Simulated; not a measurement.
**HS (charge +1): geometry relaxation**

HS, charge +1, computed with BLYP/cc-pVTZ, UKS.

The geometry was optimised with BLYP/cc-pVTZ.

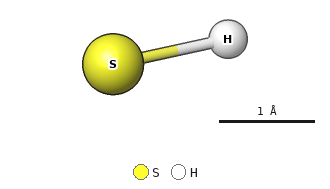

The starting structure (ball-and-stick view, seen at a tilt). Bond lengths as drawn: H–S 1.36 Å.

Input:
```yaml
crystal:
  periodic: [false, false, false]
  atoms:
    - {symbol: S, position_ang: [0.580672, -0.189808, 0.298603]}
    - {symbol: H, position_ang: [-0.580672, 0.189808, -0.298603]}
basis:
  gaussian: {orbitals: cc-pVTZ}
total_charge: 1
magnetization: {spin_polarized: true, initial_magnetization: 0}
hamiltonian: {xc: {name: BLYP}}
relax: {}
```

Run on 1 thread of Arm Neoverse V1, 24 GiB of memory available, shared host.

Launch command:
```bash
dft run in.yaml --threads 1 --pin off --max-ram 3480MiB --events-out events.jsonl --progress --plain --runs-dir runs
```

What the program printed:
```
The last accepted step is kept in runs//last_step.txt (removed where the run ends without a failure and the disk answers)
Functional definition: BLYP
  name "BLYP"
  parameter beta = 0.0042
  parameter a = 0.04918
  parameter b = 0.132
  parameter c = 0.2533
  parameter d = 0.349
  exchange = b88_x(beta = beta)
  correlation = lyp_c(a = a, b = b, c = c, d = d)
328 factors; their error is unknown
mean field evaluation 1: about -10837.6664 eV, gradient 1.4e1 eV
mean field evaluation 2: about -10838.0471 eV, gradient 1.2e1 eV
mean field evaluation 4: about -10838.5340 eV, gradient 5.6e0 eV
mean field evaluation 8: about -10838.6200 eV, gradient 4.0e0 eV
mean field evaluation 16: about -10840.0807 eV, gradient 5.1e-3 eV
mean field evaluation 32: about -10840.0791 eV, gradient 1.1e-1 eV
mean field -10840.07920825 eV, -398.3655632335 hartree, gradient 1.5e-5 eV, S^2 1.007094; 4 other end points of the search recorded, 0 dependent functions left out
the calculation of the forces begins
reference -10840.07940866 eV, -398.3655705983 hartree; 8, 8 occupied and 40, 40 virtual orbitals, 328 factors
relax step   1: F+E_penalty+E_count = -10840.07920825 eV  Δ(F+E_penalty+E_count) = +0.000e0 eV  max|allowed force component| = 4.939e-1 eV/Å  Δτ_max = 0.0000 Å  (153 SCF iters, accepted)
these checks for a lower state are left out or cut short: starts, cluster_reference, orbital_swaps, neighbouring_geometries, increment
328 factors; their error is unknown
mean field evaluation 64: about -10840.0851 eV, gradient 6.7e-6 eV
mean field -10840.08506578 eV, -398.3657784940 hartree, gradient 6.7e-6 eV, S^2 1.007098; 0 other end points of the search recorded, 0 dependent functions left out
the calculation of the forces begins
reference -10840.08526668 eV, -398.3657858769 hartree; 8, 8 occupied and 40, 40 virtual orbitals, 328 factors
relax step   2: F+E_penalty+E_count = -10840.08506578 eV  Δ(F+E_penalty+E_count) = -5.858e-3 eV  max|allowed force component| = 2.083e-1 eV/Å  Δτ_max = 0.0072 Å  (29 SCF iters, accepted)
these checks for a lower state are left out or cut short: starts, cluster_reference, orbital_swaps, neighbouring_geometries, increment
328 factors; their error is unknown
mean field -10840.08641160 eV, -398.3658279519 hartree, gradient 6.9e-6 eV, S^2 1.007101; 0 other end points of the search recorded, 0 dependent functions left out
the calculation of the forces begins
reference -10840.08661287 eV, -398.3658353485 hartree; 8, 8 occupied and 40, 40 virtual orbitals, 328 factors
relax step   3: F+E_penalty+E_count = -10840.08641160 eV  Δ(F+E_penalty+E_count) = -1.346e-3 eV  max|allowed force component| = 7.403e-3 eV/Å  Δτ_max = 0.0054 Å  (29 SCF iters, accepted)
328 factors; their error is unknown
mean field evaluation 96: about -10840.0866 eV, gradient 2.1e-4 eV
```

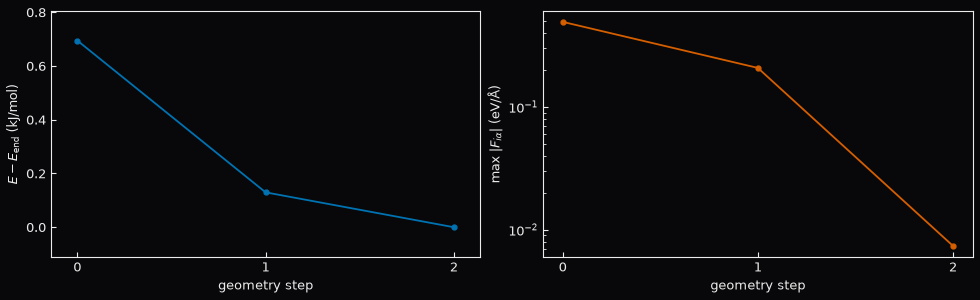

Progress of the relaxation, step by step (the first geometry is step 0 here and step 1 in the log). Over 2 geometry steps the energy falls by 0.70 kJ/mol. Largest force component: 0.49 eV/Å at the start, 0.0074 eV/Å at the end. The largest moves after the best rigid fit, 0.013 Å, are those of S1 and H2. By element the largest moves are S 0.013 Å, H 0.013 Å. Among the contacts that change: S1–H2 1.360 → 1.385 Å. (Atoms are counted from 1 in the order of the input.)

```
mean field -10840.08641160 eV, -398.3658279519 hartree, gradient 8.0e-6 eV, S^2 1.007101; 3 other end points of the search recorded, 0 dependent functions left out
the calculation of the forces begins
reference -10840.08661287 eV, -398.3658353485 hartree; 8, 8 occupied and 40, 40 virtual orbitals, 328 factors
Total energy: -10840.08661287 eV, -398.3658353485 hartree
Atom 0 at     0.591376    -0.193307     0.304107 Å, force     0.007403    -0.002420     0.003807 eV/Å
Atom 1 at    -0.591376     0.193307    -0.304107 Å, force    -0.007403     0.002420    -0.003807 eV/Å
Dipole moment:    -0.197562     0.064578    -0.101594 e Å
```

Trajectory as extended XYZ (Å, eV, eV/Å), 3 frames, from step=1 to step=3:
```
2
Properties=species:S:1:pos:R:3:forces:R:3 step=1 energy=-10840.07921
S     0.5807   -0.1898    0.2986    0.4939  -0.1614   0.2540
H    -0.5807    0.1898   -0.2986   -0.4939   0.1614  -0.2540
2
Properties=species:S:1:pos:R:3:forces:R:3 step=2 energy=-10840.08507
S     0.5868   -0.1918    0.3017    0.2083  -0.0681   0.1071
H    -0.5868    0.1918   -0.3017   -0.2083   0.0681  -0.1071
2
Properties=species:S:1:pos:R:3:forces:R:3 step=3 energy=-10840.08641
S     0.5914   -0.1933    0.3041    0.0074  -0.0024   0.0038
H    -0.5914    0.1933   -0.3041   -0.0074   0.0024  -0.0038
```

Results in brief:

| quantity | value |
| --- | --- |
| outcome | converged |
| total energy | −398.365835 hartree |
| basis functions | 48 |
| largest force | 0.009 eV/Å |
| ⟨S²⟩ | 1.007 |
| SCF solution under orbital rotations | stable |
| wall time | 4.5 s |
| peak memory | 0.097 GiB |

⟨S²⟩ is 1.01 against 0.00 for a pure state: the solution is spin-contaminated.
